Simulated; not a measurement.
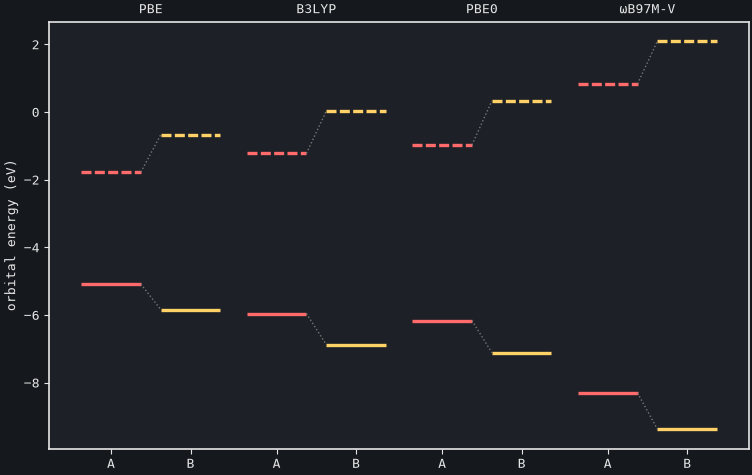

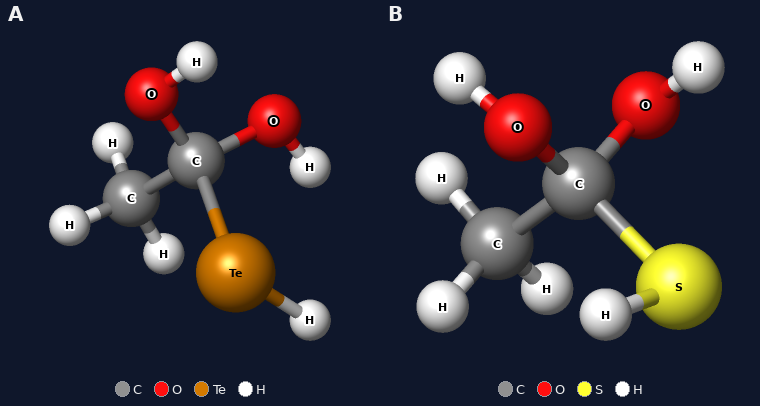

One change: A, C₂H₆O₂Te (SMILES CC(O)(O)[TeH]), becomes B, C₂H₆O₂S (SMILES CC(O)(O)S). TeH on C is replaced by SH. HOMO (solid) and LUMO (dashed) computed in def2-TZVPP at PBE0-D4/def2-TZVP geometries, both minima by their frequencies, gas phase. Empty levels above zero depend strongly on the basis.

What does the change do to HOMO and LUMO?

PBE: the HOMO falls by 0.75 eV, the LUMO rises by 1.10 eV, and the separation goes from 3.31 to 5.16 eV. B3LYP: the HOMO falls by 0.92 eV, the LUMO rises by 1.25 eV, and the separation goes from 4.73 to 6.91 eV. PBE0: the HOMO falls by 0.95 eV, the LUMO rises by 1.30 eV, and the separation goes from 5.19 to 7.44 eV. ωB97M-V: the HOMO falls by 1.07 eV, the LUMO rises by 1.26 eV, and the separation goes from 9.14 to 11.47 eV.

Do the functionals agree on the effect?

They agree on the direction for both levels; the HOMO shift lies between −1.07 and −0.75 eV and the LUMO shift between 1.10 and 1.30 eV, while the separations themselves differ by up to 6.3 eV between functionals.

Caveats: core potentials past krypton; spin-orbit coupling is left out, and with Te it can shift these values.
